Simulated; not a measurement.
# How the atoms of TiO₂ vibrate

TiO₂ (space group P3̄m1, No. 164). Drawn are three of the zone-centre modes. The arrows give direction and relative size of each atom's displacement. Modes computed with PBE by linear response.

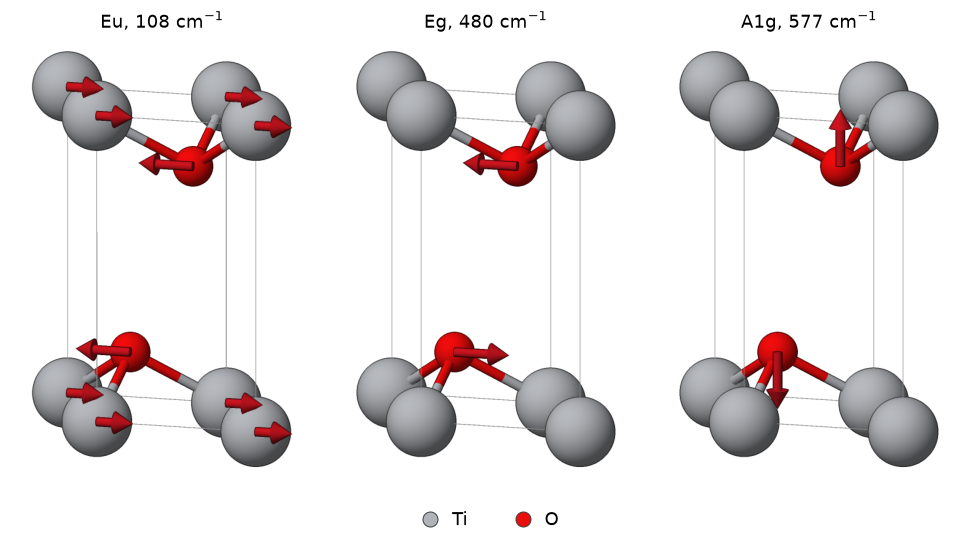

The Eu mode at 108 cm⁻¹ is twofold, so the motion can also point elsewhere; in it O has 60 % of the kinetic energy. It absorbs infrared light. The Eg mode at 480 cm⁻¹ is twofold, so the motion can also point elsewhere; in it the Ti atom stays at rest and the O atoms move. It absorbs no infrared light. The A1g mode at 577 cm⁻¹: the Ti atom stays at rest and the O atoms move. It absorbs no infrared light. The electric field that a polar vibration sets up near the zone centre splits off a longitudinal mode at a higher frequency, which isn't drawn here.

The structure was drawn up for calculations; no measured crystal of this kind stands behind it.

Measured cost: 16 s on 4 threads of Intel Xeon Platinum 8488C (Sapphire Rapids), shared host (DFPT phonons, PBE, TiO2, 3 atoms, k-mesh 9×9×4, cutoff 420 eV).
